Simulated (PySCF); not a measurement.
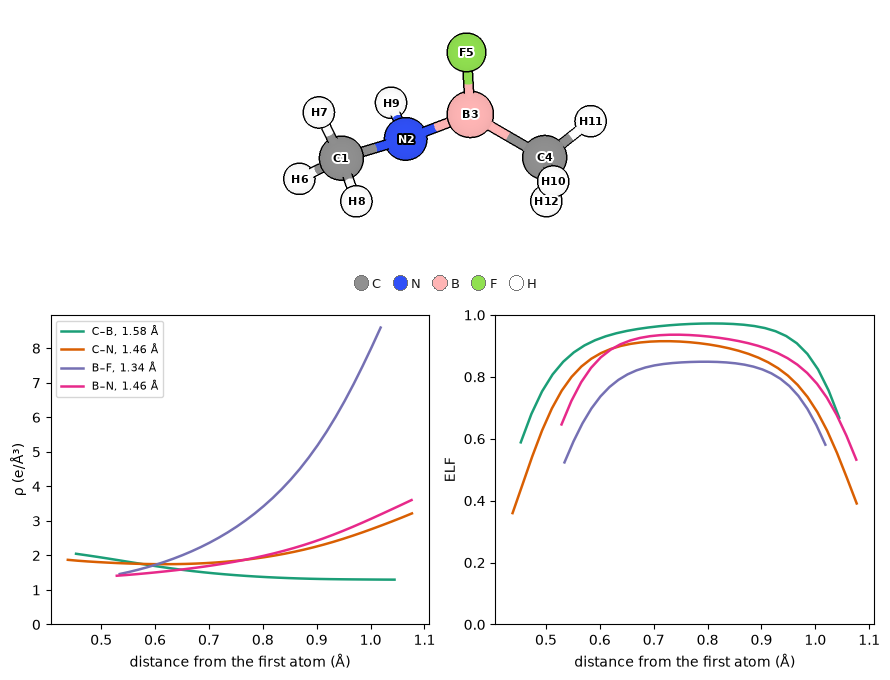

Figure 1: C$_{2}$H$_{7}$BFN. Total electron density and ELF along straight lines between neighbouring atoms. The curves leave out the atomic cores. The structure is drawn too.

Geometry: GFN2-xTB.

The calculation used PySCF 2.14.0, PBE/pcSseg-1, SCF density, gas phase, non-relativistic.

Input file:

```
{"job": {"kind": "nmr", "xc": "PBE", "basis": "pcSseg-1", "pop": false}, "charge": 0, "multiplicity": 1}
C     -1.760562    -0.479363     0.227489
N     -0.667134    -0.077468    -0.652553
B      0.477785     0.596259    -0.049294
C      1.931437    -0.013086    -0.019092
F      0.289369     1.790526     0.518900
H     -2.501715    -1.026651    -0.354504
H     -2.255262     0.363937     0.728637
H     -1.358689    -1.143683     0.991202
H     -1.047475     0.459274    -1.424295
H      2.181305    -0.311817     0.998268
H      2.674612     0.726514    -0.309057
H      2.036329    -0.884443    -0.655702
```

Launched as:

```sh
OMP_NUM_THREADS=1 python ens_run.py task.json out
```

> Compare the contacts.

C–B (1.58 Å): ρ at the midpoint is about 1.4 e/Å³; the ELF peaks at about 1 between the atoms: a covalent bond.
C–N (1.46 Å): the density is about 1.8 e/Å³ at the midpoint; the ELF peaks at about 0.90 between the atoms: localised, covalent bonding.
B–F (1.34 Å): ρ at the midpoint is about 2.1 e/Å³; the ELF peaks at about 0.85 between the atoms (a polar covalent bond).
B–N (1.46 Å): ρ is about 1.8 e/Å³ halfway; the ELF peaks at about 0.95 between the atoms, as expected for a shared but strongly polarised pair.

Run time: the PBE/pcSseg-1 NMR shielding run behind this (12 atoms in its input) needed 9.6 s (wall time) on one thread of Intel Xeon 6975P-C, with a peak memory of 0.54 GiB. The host was shared with other jobs.
